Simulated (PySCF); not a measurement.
# C3H7NO2: NMR shifts at several levels of theory, part 2 of 2

PySCF 2.14.0. Atoms count from 0.

## (8) Nuclear shieldings: LC-wPBE/pcSseg-1

What the job is given:

```
{"job": {"kind": "nmr", "xc": "LC-wPBE", "basis": "pcSseg-1", "pop": false}, "charge": 0, "multiplicity": 1}
C     -1.392705     0.283732     0.560593
C     -0.421603    -0.790801     0.099060
C      0.691813    -0.267158    -0.779513
N      1.597939     0.688079    -0.056261
O      1.792097     0.491221     1.120868
O      2.098052     1.567601    -0.715434
H     -2.211458    -0.154137     1.149626
H     -1.841774     0.816774    -0.292548
H     -0.887968     1.024804     1.198781
H     -0.951667    -1.564176    -0.481052
H      0.028775    -1.297856     0.965591
H      0.336044     0.283268    -1.659903
H      1.359642    -1.073278    -1.120137
```

Level: GIAO LC-wPBE/pcSseg-1 NMR shielding, non-relativistic, gas phase.

The program printed:

```text
coarse grid: 10832 points
cycle   1  E = -323.0613792369  dE =  1.303e+00  |g| = 1.266e+00  |ddm| = 3.090e+00
cycle   2  E = -322.8821330772  dE =  1.792e-01  |g| = 1.758e+00  |ddm| = 1.413e+00
cycle   3  E = -323.3517572978  dE = -4.696e-01  |g| = 6.164e-02  |ddm| = 7.833e-01
cycle   4  E = -323.3526405009  dE = -8.832e-04  |g| = 1.981e-02  |ddm| = 6.380e-02
cycle   5  E = -323.3527498076  dE = -1.093e-04  |g| = 6.912e-03  |ddm| = 2.156e-02
cycle   6  E = -323.3527631053  dE = -1.330e-05  |g| = 3.765e-03  |ddm| = 8.504e-03
cycle   7  E = -323.3527669244  dE = -3.819e-06  |g| = 2.066e-03  |ddm| = 3.921e-03
final grid: 104640 points
cycle   8  E = -323.4198605822  dE = -3.562e-05  |g| = 7.578e-03  |ddm| = 2.021e-02
cycle   9  E = -323.4198570523  dE =  3.530e-06  |g| = 9.559e-03  |ddm| = 8.903e-03
cycle  10  E = -323.4198711885  dE = -1.414e-05  |g| = 9.870e-04  |ddm| = 4.693e-03
cycle  11  E = -323.4198713370  dE = -1.485e-07  |g| = 4.198e-04  |ddm| = 7.780e-04
cycle  12  E = -323.4198713658  dE = -2.883e-08  |g| = 2.052e-04  |ddm| = 3.280e-04
cycle  13  E = -323.4198713735  dE = -7.668e-09  |g| = 1.935e-05  |ddm| = 1.267e-04
cycle  14  E = -323.4198713737  dE = -2.525e-10  |g| = 8.221e-06  |ddm| = 4.113e-05
converged SCF energy = -323.4198713737

GIAO shielding tensors (ppm)
atom      isotropic    diamagn.    paramagn.     s11        s22        s33       span
  0 C      177.096     247.067     -69.971    164.161    176.601    190.526     26.365
  1 C      168.736     247.269     -78.533    161.782    168.538    175.889     14.107
  2 C      111.092     249.015    -137.923     70.603    100.227    162.447     91.844
  3 N     -148.649     312.187    -460.836   -286.865   -222.737     63.655    350.520
  4 O     -307.017     399.770    -706.787   -696.559   -431.438    206.946    903.505
  5 O     -339.266     397.402    -736.668   -730.488   -438.878    151.567    882.055
  6 H       30.213      28.441       1.773     25.605     27.384     37.650     12.045
  7 H       30.627      29.665       0.963     26.319     28.364     37.198     10.879
  8 H       30.223      29.953       0.271     25.649     29.416     35.605      9.956
  9 H       30.109      29.927       0.183     25.446     28.220     36.661     11.215
 10 H       29.039      30.164      -1.125     25.305     26.660     35.152      9.847
 11 H       27.506      30.541      -3.035     24.242     27.351     30.926      6.684
 12 H       27.312      28.965      -1.653     24.432     26.440     31.063      6.631
```

Run time: 16 s. Hardware: 1 thread of Arm Neoverse V2, shared host; peak memory 0.7 GiB.

In short: δ C2 77.5, C1 19.8, C0 11.5, N3 416.4, H11 3.92, H9 1.75 ppm (means over like atoms).

## (9) Comparing the runs: NMR shifts

Shifts (ppm) of some atoms, chosen among heavy atoms and hydrogens apart, means over like atoms, with basis size and wall time:

| run | C2 | C1 | C0 | H11 | H9 | N3 | O4 | functions | time |
| --- | --- | --- | --- | --- | --- | --- | --- | --- | --- |
| WP04/pcSseg-1 | 79.7 | 24.6 | 14.3 | 3.97 | 1.83 | 411.1 | 680.3 | 137 | 8.2 s |
| B97-2/pcSseg-1 | 76.0 | 22.2 | 12.8 | 3.99 | 1.82 | 402.3 | 655.0 | 137 | 8.1 s |
| BHandHLYP/pcSseg-1 | 77.2 | 21.4 | 12.4 | 3.98 | 1.83 | 448.7 | 688.0 | 137 | 8 s |
| CAM-B3LYP/pcSseg-1 | 79.0 | 21.8 | 12.1 | 3.98 | 1.82 | 428.2 | 678.1 | 137 | 11 s |
| wB97X-D/pcSseg-1 | 77.8 | 21.5 | 12.4 | 3.97 | 1.79 | 417.5 | 668.4 | 137 | 11 s |
| LC-wPBE/pcSseg-1 | 77.5 | 19.8 | 11.5 | 3.92 | 1.75 | 416.4 | 661.9 | 137 | 16 s |
| measured | 77.4 | 21.2 | 10.8 | 4.28 | 2.01 | – | – | – | – |

Measured: solution, not stated per compound (mostly CDCl3 or CCl4); Pretsch, Buehlmann, Badertscher, Structure Determination of Organic Compounds, 4th ed. (2009).

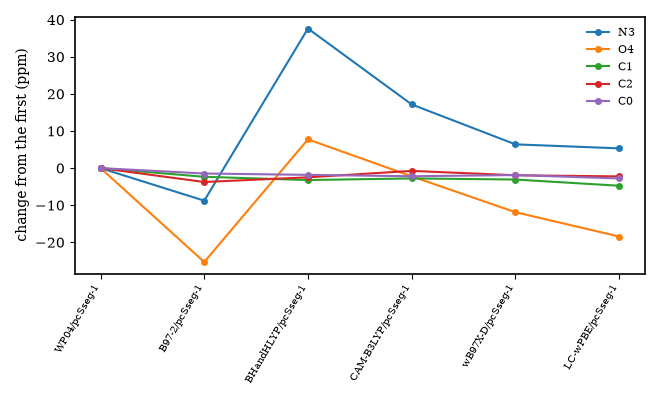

How five of the tabulated atoms move from run to run.

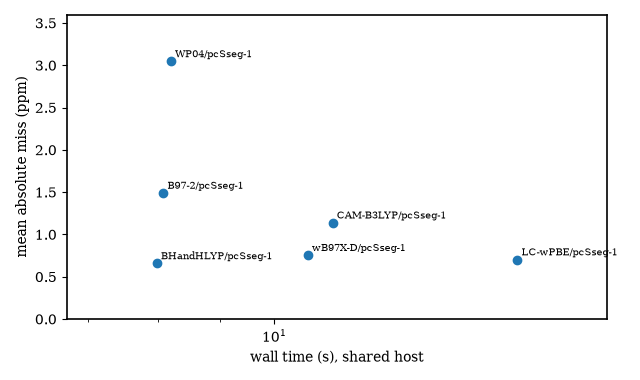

Cost against miss for the 3 measured ¹³C shifts.

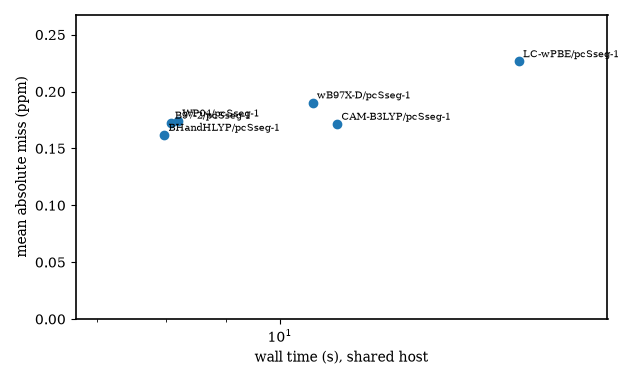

Cost against miss for the 3 measured ¹H shifts.

## (10) Outcome

The summary covers parts 1 to 2.

| quantity | value |
| --- | --- |
| point group | C1 |
| rotational constants (main isotopes) | 6.65, 2.43, 2.28 GHz |
| ¹³C shifts against TMS (WP04/pcSseg-1) | 79.7, 24.6, 14.3 ppm |
| ¹H shifts against TMS (WP04/pcSseg-1, means over atoms taken as alike) | 3.97, 1.83, 1.00 ppm |
| ¹⁵N shifts against NH3 (WP04/pcSseg-1) | 411.1 ppm |
| ¹⁷O shifts against H2O (WP04/pcSseg-1, means over atoms taken as alike) | 680.3 ppm |
| measured, and computed on the same scale | C2 δ 77.4, 79.7; C1 δ 21.2, 24.6; C0 δ 10.8, 14.3; H11 δ 4.28, 3.97; H9 δ 2.01, 1.83; H6 δ 1.03, 1.00 ppm |
| range of the shift of N3 | 402.3 to 448.7 ppm |

What this shows: Single values in the summary come from the first run of each kind that ended normally (WP04/pcSseg-1), which need not be the best level. Relaxing lowered the energy by 0.122 eV in 16 steps; the close pair that moved most is C0–C1, from 1.491 to 1.520 Å. The most deshielded carbon is C2 (sp3 CH2 bonded to N), at 79.7 ppm: deshielded by the electronegative neighbour. The most deshielded hydrogen is H11, H12 (mean) (hydrogen on an sp3 CH2 bonded to N), at 3.97 ppm: its carbon carries N, an electronegative neighbour. Against the measured ¹³C shifts the unscaled results are off by 3.0 ppm on average (signed mean +3.0, 3 signals). 3 measured ¹H shifts can be compared: mean absolute error 0.17 ppm, mean signed error -0.17 ppm. Vibration, temperature and solvent are missing from the calculation, and it holds one conformer, so part of the miss against the measured shifts is not the functional's. In ppm, N3 moves most: its shift spreads over 46.4 ppm, from 402.3 (B97-2/pcSseg-1) to 448.7 (BHandHLYP/pcSseg-1). For the 3 measured ¹³C shifts, BHandHLYP/pcSseg-1 misses least (0.66 ppm, 8 s) and WP04/pcSseg-1 most (3.05 ppm, 8.2 s). For the 3 measured ¹H shifts, BHandHLYP/pcSseg-1 misses least (0.16 ppm, 8 s) and LC-wPBE/pcSseg-1 most (0.23 ppm, 16 s). One molecule ranks no method: errors cancel, and vibration and temperature are missing from all runs.
